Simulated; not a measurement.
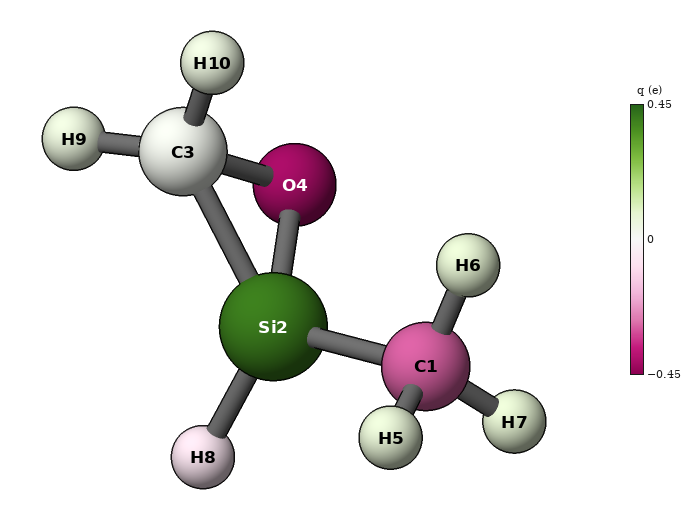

Atoms are coloured by their Mulliken charges. The computed structure is the end point of a PBE-D4/def2-SVP optimisation. No frequency run is at hand to confirm it as a minimum. Properties computed with RKS PBE-D4/def2-SVP.

**Which atom carries the highest charge (most positive or least negative)?**

Si2 (0.40 e).

**And the lowest?**

O4 (−0.41 e).

Give the Mulliken charges atom by atom.

```csv
atom,value (e)
C1,−0.29
Si2,0.40
C3,0.02
O4,−0.41
H5,0.07
H6,0.08
H7,0.08
H8,−0.07
H9,0.06
H10,0.05
```

Mulliken values depend strongly on the basis set and can even reverse the polarity of a bond.

Cost: the run behind this (10 atoms in its input) took 11 s of wall time on 2 threads of Arm Neoverse V2. The host was shared, so the time is rough. The program was a development build.
